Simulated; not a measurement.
# Molecular dynamics, with input and output: BSiH₅ClF (part 1 of 5)

The run: molecular dynamics of BSiH₅ClF. Method and program: RKS PBE0-D4/6-31G*.

It belongs to a series of runs on one base structure; here: dynamics from the highest image of the converged band. Figures and captions count atoms from 1; the log counts them from 0 in places.

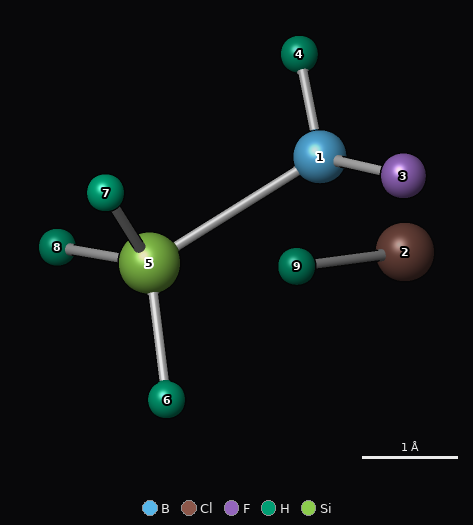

Figure 1. The input geometry (ball-and-stick view, seen at a tilt; atoms are numbered from 1 in the order of the input). Bond lengths as drawn: B–F 1.33 Å, B–H 1.19 Å, B–Si 2.13 Å, Cl–H 1.49 Å and H–Si 1.49 Å.

Input file
```yaml
crystal:
  periodic: [false, false, false]
  atoms:
    - { symbol: B, position_ang: [0.197316, 0.337248, 0.150969] }
    - { symbol: Cl, position_ang: [-0.464397, -0.715727, 2.070228] }
    - { symbol: F, position_ang: [1.44788, -0.061111, -0.064354] }
    - { symbol: H, position_ang: [-0.709735, 0.019987, -0.556687] }
    - { symbol: Si, position_ang: [0.081714, 2.389235, 0.719353] }
    - { symbol: H, position_ang: [1.015261, 2.814733, 1.794854] }
    - { symbol: H, position_ang: [0.531552, 2.94022, -0.589373] }
    - { symbol: H, position_ang: [-1.302913, 2.834146, 1.02097] }
    - { symbol: H, position_ang: [-0.15418, 0.64807, 1.560739] }
basis:
  gaussian: { orbitals: "6-31G*" }
hamiltonian:
  xc: pbe0
  dispersion: d4
md:
  timestep: 0.5
  n_steps: 172
  ensemble: nve
  temperature: 100.0
  initial_velocities: maxwell_boltzmann
  seed: 4430
```

Launch command:
```bash
dft run input.yaml --threads 1 --pin off --max-ram 2048MiB --backend cpu --events-out ev --progress --plain --runs-dir out
```

Output
```
Engine: dft, aarch64-unknown-linux-gnu
Functional definition: PBE0
  parameter a = 0.25
  parameter kappa = 0.804
  parameter beta = 0.06672455060314922
  exchange = (1 - a)*pbe_x(kappa = kappa, mu = beta*pi^2/3) + a*exact_x
  correlation = pbe_c(beta = beta)
828 factors; integrals over basis functions are off by at most 6.7e-4 eV
mean field evaluation 1: about -23861.6814 eV, gradient 2.2e1 eV
mean field evaluation 2: about -23861.1204 eV, gradient 3.1e1 eV
mean field evaluation 4: about -23862.5430 eV, gradient 6.3e-1 eV
mean field evaluation 8: about -23862.5632 eV, gradient 7.9e-2 eV
mean field -23862.56322465 eV, -876.9330238796 hartree, gradient 6.9e-5 eV, S^2 0.000000; 0 other end points of the search recorded, 0 dependent functions left out
the calculation of the forces begins
reference -23862.56324866 eV, -876.9330247619 hartree; 25, 25 occupied and 53, 53 virtual orbitals, 828 factors
md step     0: t =     0.00 fs  T =   100.0 K  F+E_penalty+E_count = -23862.71444589 eV  E_kin = 0.090482 eV  conserved = -23862.62396390 eV  (24 SCF iters)
these checks for a lower state are left out or cut short: starts, cluster_reference, orbital_swaps, neighbouring_geometries, increment
828 factors; integrals over basis functions are off by at most 6.7e-4 eV
mean field evaluation 16: about -23862.5433 eV, gradient 2.8e-1 eV
mean field -23862.56257651 eV, -876.9330000608 hartree, gradient 1.2e-5 eV, S^2 0.000000; 0 other end points of the search recorded, 0 dependent functions left out
the calculation of the forces begins
reference -23862.56260052 eV, -876.9330009433 hartree; 25, 25 occupied and 53, 53 virtual orbitals, 828 factors
md step     1: t =     0.50 fs  T =    99.4 K  F+E_penalty+E_count = -23862.71385554 eV  E_kin = 0.089895 eV  conserved = -23862.62396033 eV  (23 SCF iters)
[... from here on the SCF iterations and repeated set-up lines of each step are left out, up to the last step ...]
md step     2: t =     1.00 fs  T =    97.5 K  F+E_penalty+E_count = -23862.71213932 eV  E_kin = 0.088189 eV  conserved = -23862.62395030 eV  (23 SCF iters)
md step     3: t =     1.50 fs  T =    94.5 K  F+E_penalty+E_count = -23862.70945594 eV  E_kin = 0.085520 eV  conserved = -23862.62393554 eV  (23 SCF iters)
md step     4: t =     2.00 fs  T =    90.8 K  F+E_penalty+E_count = -23862.70604100 eV  E_kin = 0.082123 eV  conserved = -23862.62391806 eV  (23 SCF iters)
md step     5: t =     2.50 fs  T =    86.5 K  F+E_penalty+E_count = -23862.70217158 eV  E_kin = 0.078271 eV  conserved = -23862.62390056 eV  (24 SCF iters)
md step     6: t =     3.00 fs  T =    82.0 K  F+E_penalty+E_count = -23862.69812513 eV  E_kin = 0.074240 eV  conserved = -23862.62388538 eV  (24 SCF iters)
md step     7: t =     3.50 fs  T =    77.7 K  F+E_penalty+E_count = -23862.69414286 eV  E_kin = 0.070269 eV  conserved = -23862.62387418 eV  (23 SCF iters)
md step     8: t =     4.00 fs  T =    73.5 K  F+E_penalty+E_count = -23862.69040351 eV  E_kin = 0.066536 eV  conserved = -23862.62386766 eV  (22 SCF iters)
md step     9: t =     4.50 fs  T =    69.8 K  F+E_penalty+E_count = -23862.68701220 eV  E_kin = 0.063147 eV  conserved = -23862.62386546 eV  (22 SCF iters)
md step    10: t =     5.00 fs  T =    66.5 K  F+E_penalty+E_count = -23862.68400568 eV  E_kin = 0.060139 eV  conserved = -23862.62386632 eV  (23 SCF iters)
md step    11: t =     5.50 fs  T =    63.6 K  F+E_penalty+E_count = -23862.68137196 eV  E_kin = 0.057503 eV  conserved = -23862.62386847 eV  (23 SCF iters)
md step    12: t =     6.00 fs  T =    61.0 K  F+E_penalty+E_count = -23862.67907862 eV  E_kin = 0.055209 eV  conserved = -23862.62386995 eV  (23 SCF iters)
md step    13: t =     6.50 fs  T =    58.8 K  F+E_penalty+E_count = -23862.67710353 eV  E_kin = 0.053234 eV  conserved = -23862.62386924 eV  (23 SCF iters)
md step    14: t =     7.00 fs  T =    57.0 K  F+E_penalty+E_count = -23862.67545979 eV  E_kin = 0.051594 eV  conserved = -23862.62386529 eV  (23 SCF iters)
md step    15: t =     7.50 fs  T =    55.6 K  F+E_penalty+E_count = -23862.67421052 eV  E_kin = 0.050352 eV  conserved = -23862.62385828 eV  (23 SCF iters)
md step    16: t =     8.00 fs  T =    54.8 K  F+E_penalty+E_count = -23862.67346823 eV  E_kin = 0.049619 eV  conserved = -23862.62384886 eV  (23 SCF iters)
md step    17: t =     8.50 fs  T =    54.8 K  F+E_penalty+E_count = -23862.67338182 eV  E_kin = 0.049543 eV  conserved = -23862.62383876 eV  (22 SCF iters)
md step    18: t =     9.00 fs  T =    55.6 K  F+E_penalty+E_count = -23862.67411204 eV  E_kin = 0.050282 eV  conserved = -23862.62382971 eV  (23 SCF iters)
md step    19: t =     9.50 fs  T =    57.4 K  F+E_penalty+E_count = -23862.67580371 eV  E_kin = 0.051980 eV  conserved = -23862.62382339 eV  (23 SCF iters)
md step    20: t =    10.00 fs  T =    60.5 K  F+E_penalty+E_count = -23862.67856014 eV  E_kin = 0.054739 eV  conserved = -23862.62382072 eV  (25 SCF iters)
md step    21: t =    10.50 fs  T =    64.8 K  F+E_penalty+E_count = -23862.68242744 eV  E_kin = 0.058606 eV  conserved = -23862.62382188 eV  (23 SCF iters)
md step    22: t =    11.00 fs  T =    70.3 K  F+E_penalty+E_count = -23862.68739218 eV  E_kin = 0.063566 eV  conserved = -23862.62382590 eV  (23 SCF iters)
md step    23: t =    11.50 fs  T =    76.9 K  F+E_penalty+E_count = -23862.69339500 eV  E_kin = 0.069564 eV  conserved = -23862.62383103 eV  (23 SCF iters)
md step    24: t =    12.00 fs  T =    84.6 K  F+E_penalty+E_count = -23862.70035601 eV  E_kin = 0.076521 eV  conserved = -23862.62383547 eV  (23 SCF iters)
md step    25: t =    12.50 fs  T =    93.2 K  F+E_penalty+E_count = -23862.70820179 eV  E_kin = 0.084363 eV  conserved = -23862.62383845 eV  (23 SCF iters)
md step    26: t =    13.00 fs  T =   102.8 K  F+E_penalty+E_count = -23862.71688160 eV  E_kin = 0.093042 eV  conserved = -23862.62383984 eV  (24 SCF iters)
md step    27: t =    13.50 fs  T =   113.3 K  F+E_penalty+E_count = -23862.72637417 eV  E_kin = 0.102534 eV  conserved = -23862.62383990 eV  (24 SCF iters)
md step    28: t =    14.00 fs  T =   124.7 K  F+E_penalty+E_count = -23862.73669200 eV  E_kin = 0.112854 eV  conserved = -23862.62383767 eV  (23 SCF iters)
md step    29: t =    14.50 fs  T =   137.1 K  F+E_penalty+E_count = -23862.74789098 eV  E_kin = 0.124058 eV  conserved = -23862.62383278 eV  (25 SCF iters)
md step    30: t =    15.00 fs  T =   150.6 K  F+E_penalty+E_count = -23862.76007474 eV  E_kin = 0.136249 eV  conserved = -23862.62382581 eV  (25 SCF iters)
md step    31: t =    15.50 fs  T =   165.3 K  F+E_penalty+E_count = -23862.77338669 eV  E_kin = 0.149569 eV  conserved = -23862.62381808 eV  (25 SCF iters)
md step    32: t =    16.00 fs  T =   181.4 K  F+E_penalty+E_count = -23862.78798878 eV  E_kin = 0.164177 eV  conserved = -23862.62381218 eV  (25 SCF iters)
md step    33: t =    16.50 fs  T =   199.2 K  F+E_penalty+E_count = -23862.80402589 eV  E_kin = 0.180215 eV  conserved = -23862.62381087 eV  (25 SCF iters)
md step    34: t =    17.00 fs  T =   218.6 K  F+E_penalty+E_count = -23862.82158268 eV  E_kin = 0.197765 eV  conserved = -23862.62381799 eV  (25 SCF iters)
md step    35: t =    17.50 fs  T =   239.6 K  F+E_penalty+E_count = -23862.84063288 eV  E_kin = 0.216796 eV  conserved = -23862.62383699 eV  (25 SCF iters, 3 dispersion substeps)
md step    36: t =    18.00 fs  T =   262.1 K  F+E_penalty+E_count = -23862.86099025 eV  E_kin = 0.237119 eV  conserved = -23862.62387099 eV  (25 SCF iters, 3 dispersion substeps)
md step    37: t =    18.50 fs  T =   285.5 K  F+E_penalty+E_count = -23862.88226893 eV  E_kin = 0.258347 eV  conserved = -23862.62392184 eV  (25 SCF iters, 3 dispersion substeps)
md step    38: t =    19.00 fs  T =   309.3 K  F+E_penalty+E_count = -23862.90386532 eV  E_kin = 0.279876 eV  conserved = -23862.62398914 eV  (25 SCF iters, 3 dispersion substeps)
md step    39: t =    19.50 fs  T =   332.6 K  F+E_penalty+E_count = -23862.92497860 eV  E_kin = 0.300910 eV  conserved = -23862.62406836 eV  (25 SCF iters, 3 dispersion substeps)
md step    40: t =    20.00 fs  T =   354.3 K  F+E_penalty+E_count = -23862.94469130 eV  E_kin = 0.320543 eV  conserved = -23862.62414869 eV  (25 SCF iters, 3 dispersion substeps)
md step    41: t =    20.50 fs  T =   373.5 K  F+E_penalty+E_count = -23862.96213253 eV  E_kin = 0.337919 eV  conserved = -23862.62421314 eV  (24 SCF iters, 3 dispersion substeps)
md step    42: t =    21.00 fs  T =   389.6 K  F+E_penalty+E_count = -23862.97673100 eV  E_kin = 0.352491 eV  conserved = -23862.62424047 eV  (28 SCF iters, 3 dispersion substeps)
md step    43: t =    21.50 fs  T =   402.6 K  F+E_penalty+E_count = -23862.98852684 eV  E_kin = 0.364318 eV  conserved = -23862.62420929 eV  (28 SCF iters, 3 dispersion substeps)
md step    44: t =    22.00 fs  T =   413.7 K  F+E_penalty+E_count = -23862.99846014 eV  E_kin = 0.374351 eV  conserved = -23862.62410928 eV  (28 SCF iters, 3 dispersion substeps)
md step    45: t =    22.50 fs  T =   425.0 K  F+E_penalty+E_count = -23863.00848720 eV  E_kin = 0.384536 eV  conserved = -23862.62395110 eV  (28 SCF iters, 3 dispersion substeps)
md step    46: t =    23.00 fs  T =   439.4 K  F+E_penalty+E_count = -23863.02137055 eV  E_kin = 0.397597 eV  conserved = -23862.62377360 eV  (25 SCF iters, 3 dispersion substeps)
md step    47: t =    23.50 fs  T =   460.2 K  F+E_penalty+E_count = -23863.04005867 eV  E_kin = 0.416422 eV  conserved = -23862.62363701 eV  (25 SCF iters, 3 dispersion substeps)
md step    48: t =    24.00 fs  T =   489.8 K  F+E_penalty+E_count = -23863.06676708 eV  E_kin = 0.443165 eV  conserved = -23862.62360175 eV  (25 SCF iters, 3 dispersion substeps)
md step    49: t =    24.50 fs  T =   528.7 K  F+E_penalty+E_count = -23863.10209011 eV  E_kin = 0.478393 eV  conserved = -23862.62369755 eV  (25 SCF iters, 3 dispersion substeps)
md step    50: t =    25.00 fs  T =   575.4 K  F+E_penalty+E_count = -23863.14457838 eV  E_kin = 0.520673 eV  conserved = -23862.62390540 eV  (25 SCF iters, 3 dispersion substeps)
md step    51: t =    25.50 fs  T =   626.5 K  F+E_penalty+E_count = -23863.19105029 eV  E_kin = 0.566888 eV  conserved = -23862.62416244 eV  (25 SCF iters, 3 dispersion substeps)
md step    52: t =    26.00 fs  T =   677.7 K  F+E_penalty+E_count = -23863.23755483 eV  E_kin = 0.613165 eV  conserved = -23862.62439025 eV  (25 SCF iters, 3 dispersion substeps)
md step    53: t =    26.50 fs  T =   725.1 K  F+E_penalty+E_count = -23863.28056879 eV  E_kin = 0.656040 eV  conserved = -23862.62452872 eV  (25 SCF iters, 3 dispersion substeps)
md step    54: t =    27.00 fs  T =   766.3 K  F+E_penalty+E_count = -23863.31792163 eV  E_kin = 0.693364 eV  conserved = -23862.62455786 eV  (25 SCF iters, 3 dispersion substeps)
md step    55: t =    27.50 fs  T =   800.8 K  F+E_penalty+E_count = -23863.34912237 eV  E_kin = 0.724624 eV  conserved = -23862.62449821 eV  (25 SCF iters, 3 dispersion substeps)
md step    56: t =    28.00 fs  T =   829.6 K  F+E_penalty+E_count = -23863.37507305 eV  E_kin = 0.750679 eV  conserved = -23862.62439422 eV  (25 SCF iters, 3 dispersion substeps)
md step    57: t =    28.50 fs  T =   854.4 K  F+E_penalty+E_count = -23863.39740733 eV  E_kin = 0.773116 eV  conserved = -23862.62429159 eV  (25 SCF iters, 3 dispersion substeps)
md step    58: t =    29.00 fs  T =   877.0 K  F+E_penalty+E_count = -23863.41778621 eV  E_kin = 0.793565 eV  conserved = -23862.62422077 eV  (25 SCF iters, 3 dispersion substeps)
md step    59: t =    29.50 fs  T =   898.8 K  F+E_penalty+E_count = -23863.43741096 eV  E_kin = 0.813220 eV  conserved = -23862.62419062 eV  (25 SCF iters, 3 dispersion substeps)
md step    60: t =    30.00 fs  T =   920.3 K  F+E_penalty+E_count = -23863.45686069 eV  E_kin = 0.832668 eV  conserved = -23862.62419293 eV  (24 SCF iters, 3 dispersion substeps)
md step    61: t =    30.50 fs  T =   941.6 K  F+E_penalty+E_count = -23863.47621201 eV  E_kin = 0.852000 eV  conserved = -23862.62421158 eV  (25 SCF iters, 3 dispersion substeps)
md step    62: t =    31.00 fs  T =   962.7 K  F+E_penalty+E_count = -23863.49529469 eV  E_kin = 0.871061 eV  conserved = -23862.62423395 eV  (25 SCF iters, 3 dispersion substeps)
md step    63: t =    31.50 fs  T =   983.0 K  F+E_penalty+E_count = -23863.51369586 eV  E_kin = 0.889437 eV  conserved = -23862.62425889 eV  (25 SCF iters, 3 dispersion substeps)
md step    64: t =    32.00 fs  T =  1001.6 K  F+E_penalty+E_count = -23863.53050630 eV  E_kin = 0.906233 eV  conserved = -23862.62427314 eV  (25 SCF iters, 3 dispersion substeps)
md step    65: t =    32.50 fs  T =  1017.8 K  F+E_penalty+E_count = -23863.54520543 eV  E_kin = 0.920930 eV  conserved = -23862.62427574 eV  (25 SCF iters, 3 dispersion substeps)
md step    66: t =    33.00 fs  T =  1031.7 K  F+E_penalty+E_count = -23863.55778327 eV  E_kin = 0.933509 eV  conserved = -23862.62427435 eV  (25 SCF iters, 3 dispersion substeps)
md step    67: t =    33.50 fs  T =  1043.3 K  F+E_penalty+E_count = -23863.56822423 eV  E_kin = 0.943955 eV  conserved = -23862.62426877 eV  (25 SCF iters, 3 dispersion substeps)
md step    68: t =    34.00 fs  T =  1052.5 K  F+E_penalty+E_count = -23863.57655516 eV  E_kin = 0.952302 eV  conserved = -23862.62425304 eV  (28 SCF iters, 3 dispersion substeps)
md step    69: t =    34.50 fs  T =  1059.6 K  F+E_penalty+E_count = -23863.58297938 eV  E_kin = 0.958756 eV  conserved = -23862.62422294 eV  (28 SCF iters, 3 dispersion substeps)
md step    70: t =    35.00 fs  T =  1065.2 K  F+E_penalty+E_count = -23863.58796530 eV  E_kin = 0.963790 eV  conserved = -23862.62417520 eV  (28 SCF iters, 3 dispersion substeps)
md step    71: t =    35.50 fs  T =  1070.0 K  F+E_penalty+E_count = -23863.59229546 eV  E_kin = 0.968185 eV  conserved = -23862.62411049 eV  (28 SCF iters, 3 dispersion substeps)
md step    72: t =    36.00 fs  T =  1075.4 K  F+E_penalty+E_count = -23863.59703943 eV  E_kin = 0.973003 eV  conserved = -23862.62403645 eV  (28 SCF iters, 3 dispersion substeps)
md step    73: t =    36.50 fs  T =  1082.5 K  F+E_penalty+E_count = -23863.60342329 eV  E_kin = 0.979456 eV  conserved = -23862.62396730 eV  (28 SCF iters, 3 dispersion substeps)
md step    74: t =    37.00 fs  T =  1092.7 K  F+E_penalty+E_count = -23863.61260495 eV  E_kin = 0.988685 eV  conserved = -23862.62391988 eV  (28 SCF iters, 3 dispersion substeps)
md step    75: t =    37.50 fs  T =  1106.9 K  F+E_penalty+E_count = -23863.62541025 eV  E_kin = 1.001501 eV  conserved = -23862.62390884 eV  (28 SCF iters, 3 dispersion substeps)
md step    76: t =    38.00 fs  T =  1125.3 K  F+E_penalty+E_count = -23863.64210958 eV  E_kin = 1.018170 eV  conserved = -23862.62393970 eV  (28 SCF iters, 3 dispersion substeps)
md step    77: t =    38.50 fs  T =  1147.5 K  F+E_penalty+E_count = -23863.66232306 eV  E_kin = 1.038315 eV  conserved = -23862.62400767 eV  (28 SCF iters, 3 dispersion substeps)
md step    78: t =    39.00 fs  T =  1172.6 K  F+E_penalty+E_count = -23863.68509196 eV  E_kin = 1.060993 eV  conserved = -23862.62409850 eV  (25 SCF iters, 3 dispersion substeps)
md step    79: t =    39.50 fs  T =  1199.0 K  F+E_penalty+E_count = -23863.70909771 eV  E_kin = 1.084905 eV  conserved = -23862.62419295 eV  (27 SCF iters, 3 dispersion substeps)
md step    80: t =    40.00 fs  T =  1225.3 K  F+E_penalty+E_count = -23863.73295454 eV  E_kin = 1.108681 eV  conserved = -23862.62427324 eV  (28 SCF iters, 3 dispersion substeps)
md step    81: t =    40.50 fs  T =  1250.1 K  F+E_penalty+E_count = -23863.75548171 eV  E_kin = 1.131154 eV  conserved = -23862.62432795 eV  (27 SCF iters, 3 dispersion substeps)
md step    82: t =    41.00 fs  T =  1272.7 K  F+E_penalty+E_count = -23863.77588309 eV  E_kin = 1.151529 eV  conserved = -23862.62435386 eV  (28 SCF iters, 3 dispersion substeps)
md step    83: t =    41.50 fs  T =  1292.5 K  F+E_penalty+E_count = -23863.79380546 eV  E_kin = 1.169451 eV  conserved = -23862.62435442 eV  (28 SCF iters, 3 dispersion substeps)
md step    84: t =    42.00 fs  T =  1309.6 K  F+E_penalty+E_count = -23863.80929120 eV  E_kin = 1.184954 eV  conserved = -23862.62433733 eV  (28 SCF iters, 3 dispersion substeps)
md step    85: t =    42.50 fs  T =  1324.4 K  F+E_penalty+E_count = -23863.82266382 eV  E_kin = 1.198353 eV  conserved = -23862.62431108 eV  (28 SCF iters, 3 dispersion substeps)
md step    86: t =    43.00 fs  T =  1337.4 K  F+E_penalty+E_count = -23863.83439361 eV  E_kin = 1.210110 eV  conserved = -23862.62428321 eV  (28 SCF iters, 3 dispersion substeps)
md step    87: t =    43.50 fs  T =  1349.1 K  F+E_penalty+E_count = -23863.84497792 eV  E_kin = 1.220720 eV  conserved = -23862.62425819 eV  (28 SCF iters, 3 dispersion substeps)
md step    88: t =    44.00 fs  T =  1360.1 K  F+E_penalty+E_count = -23863.85486160 eV  E_kin = 1.230623 eV  conserved = -23862.62423884 eV  (27 SCF iters, 3 dispersion substeps)
md step    89: t =    44.50 fs  T =  1370.6 K  F+E_penalty+E_count = -23863.86439787 eV  E_kin = 1.240174 eV  conserved = -23862.62422433 eV  (28 SCF iters, 3 dispersion substeps)
md step    90: t =    45.00 fs  T =  1381.1 K  F+E_penalty+E_count = -23863.87385379 eV  E_kin = 1.249642 eV  conserved = -23862.62421207 eV  (28 SCF iters, 3 dispersion substeps)
md step    91: t =    45.50 fs  T =  1391.7 K  F+E_penalty+E_count = -23863.88344516 eV  E_kin = 1.259246 eV  conserved = -23862.62419894 eV  (28 SCF iters, 3 dispersion substeps)
md step    92: t =    46.00 fs  T =  1402.7 K  F+E_penalty+E_count = -23863.89338767 eV  E_kin = 1.269206 eV  conserved = -23862.62418164 eV  (28 SCF iters, 3 dispersion substeps)
md step    93: t =    46.50 fs  T =  1414.4 K  F+E_penalty+E_count = -23863.90395173 eV  E_kin = 1.279795 eV  conserved = -23862.62415661 eV  (28 SCF iters, 3 dispersion substeps)
md step    94: t =    47.00 fs  T =  1427.2 K  F+E_penalty+E_count = -23863.91551316 eV  E_kin = 1.291391 eV  conserved = -23862.62412243 eV  (28 SCF iters, 3 dispersion substeps)
md step    95: t =    47.50 fs  T =  1441.7 K  F+E_penalty+E_count = -23863.92858481 eV  E_kin = 1.304506 eV  conserved = -23862.62407880 eV  (28 SCF iters, 3 dispersion substeps)
md step    96: t =    48.00 fs  T =  1458.6 K  F+E_penalty+E_count = -23863.94382429 eV  E_kin = 1.319797 eV  conserved = -23862.62402716 eV  (25 SCF iters, 3 dispersion substeps)
md step    97: t =    48.50 fs  T =  1478.8 K  F+E_penalty+E_count = -23863.96200640 eV  E_kin = 1.338034 eV  conserved = -23862.62397250 eV  (28 SCF iters, 3 dispersion substeps)
md step    98: t =    49.00 fs  T =  1503.1 K  F+E_penalty+E_count = -23863.98394655 eV  E_kin = 1.360023 eV  conserved = -23862.62392312 eV  (28 SCF iters, 3 dispersion substeps)
md step    99: t =    49.50 fs  T =  1532.3 K  F+E_penalty+E_count = -23864.01037143 eV  E_kin = 1.386481 eV  conserved = -23862.62388995 eV  (28 SCF iters, 3 dispersion substeps)
md step   100: t =    50.00 fs  T =  1567.0 K  F+E_penalty+E_count = -23864.04174440 eV  E_kin = 1.417859 eV  conserved = -23862.62388590 eV  (28 SCF iters, 3 dispersion substeps)
md step   101: t =    50.50 fs  T =  1607.1 K  F+E_penalty+E_count = -23864.07806917 eV  E_kin = 1.454147 eV  conserved = -23862.62392193 eV  (28 SCF iters, 3 dispersion substeps)
```

Time and hardware: the PBE0-D4/6-31G* dynamics run behind this (9 atoms in its input) took 8.9 min of wall time on one thread of Arm Neoverse V2, with a peak memory of 0.15 GiB. The host was shared, and the program was a development build.
